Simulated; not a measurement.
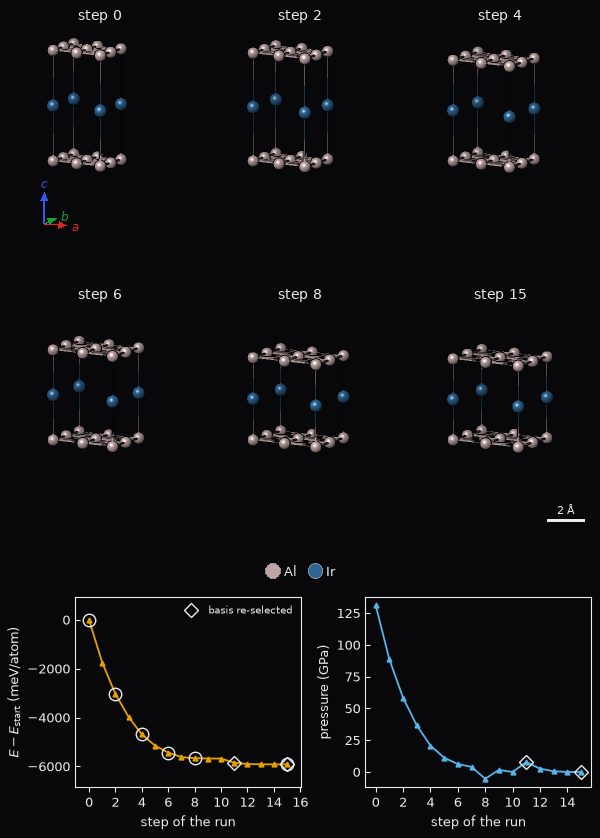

Frames of a relaxation of a crystal of Al4Ir (a generated structure, set up in P6/mmm) (coarse preliminary run), marked on the history of the run. The picture is a ball-and-stick view of the cell of the calculation, seen from a free direction.

Computed with DFT PBE, scalar-relativistic, plane waves, PAW. Settings: plane-wave cutoff 420 eV; k-point mesh 6 × 6 × 4; occupations gaussian; smearing width 0.1 eV; no spin polarisation; cell and atoms relaxed; force threshold 0.04 eV/Å; at most 70 steps.

**What happens along the run?**

No atom moves by more than 0.005 Å relative to the cell. The volume changes by +39.7 %, with a = b 3.851 → 5.315 Å (+38.0 %), c 6.153 → 4.514 Å (−26.6 %). Near-neighbour distances that change, for instance: Al–Ir 3.077 → 2.257 Å, Al–Al 1.926 → 2.658 Å. The space group stays P6/mmm (No. 191). Over 13 accepted moves (15 points after the start) the energy falls by 5915 meV per atom. All forces vanish by symmetry, so only the cell relaxes. Pressure: 131.11 GPa at the start and 0.01 GPa at the end. The SCF was repeated twice at an unchanged geometry on a basis and grid sized afresh for the cell, which shifted the energy by 167 meV per atom at most. Energy changes below include the shifts from bases selected anew. From step 0 to 2: volume +17.5 %, energy −3036 meV per atom. From step 2 to 4: volume +10.7 %, energy −1654 meV per atom. From step 4 to 6: volume −0.8 %, energy −744 meV per atom. From step 6 to 8: volume +2.0 %, energy −229 meV per atom. From step 8 to 15: volume +6.1 %, energy −251 meV per atom.

```json
{"step": "0", "E − E(0), meV/atom": "0.00", "pressure, GPa": "131.11", "volume, Å³/atom": "15.806", "note": ""}
{"step": "1", "E − E(0), meV/atom": "-1750.72", "pressure, GPa": "88.54", "volume, Å³/atom": "17.239", "note": ""}
{"step": "2", "E − E(0), meV/atom": "-3035.60", "pressure, GPa": "58.38", "volume, Å³/atom": "18.576", "note": ""}
{"step": "3", "E − E(0), meV/atom": "-3978.23", "pressure, GPa": "36.70", "volume, Å³/atom": "19.753", "note": ""}
{"step": "4", "E − E(0), meV/atom": "-4690.06", "pressure, GPa": "20.75", "volume, Å³/atom": "20.567", "note": ""}
{"step": "5", "E − E(0), meV/atom": "-5148.93", "pressure, GPa": "11.28", "volume, Å³/atom": "20.710", "note": ""}
{"step": "6", "E − E(0), meV/atom": "-5434.36", "pressure, GPa": "6.24", "volume, Å³/atom": "20.411", "note": ""}
{"step": "7", "E − E(0), meV/atom": "-5617.92", "pressure, GPa": "4.03", "volume, Å³/atom": "19.843", "note": ""}
{"step": "8", "E − E(0), meV/atom": "-5663.43", "pressure, GPa": "-5.35", "volume, Å³/atom": "20.826", "note": ""}
{"step": "9", "E − E(0), meV/atom": "-5675.75", "pressure, GPa": "1.67", "volume, Å³/atom": "19.610", "note": ""}
{"step": "10", "E − E(0), meV/atom": "-5678.95", "pressure, GPa": "-0.01", "volume, Å³/atom": "19.949", "note": ""}
{"step": "11", "E − E(0), meV/atom": "-5845.73", "pressure, GPa": "7.83", "volume, Å³/atom": "19.949", "note": "same geometry, new basis"}
{"step": "12", "E − E(0), meV/atom": "-5902.13", "pressure, GPa": "2.65", "volume, Å³/atom": "21.192", "note": ""}
{"step": "13", "E − E(0), meV/atom": "-5913.21", "pressure, GPa": "0.58", "volume, Å³/atom": "21.878", "note": ""}
{"step": "14", "E − E(0), meV/atom": "-5913.85", "pressure, GPa": "0.02", "volume, Å³/atom": "22.089", "note": ""}
{"step": "15", "E − E(0), meV/atom": "-5914.78", "pressure, GPa": "0.01", "volume, Å³/atom": "22.089", "note": "same geometry, new basis"}
```

The PBE cell relaxation behind this (5 atoms in its input) took 41 s of wall time on one thread of Arm Neoverse V1, with a peak memory of 0.37 GiB. Launch command: `dft run input.yaml --threads 1 --pin off --max-ram 2560MiB --backend cpu --events-out ev --progress --plain --runs-dir out`. The host was shared with other jobs. The program was a development build.
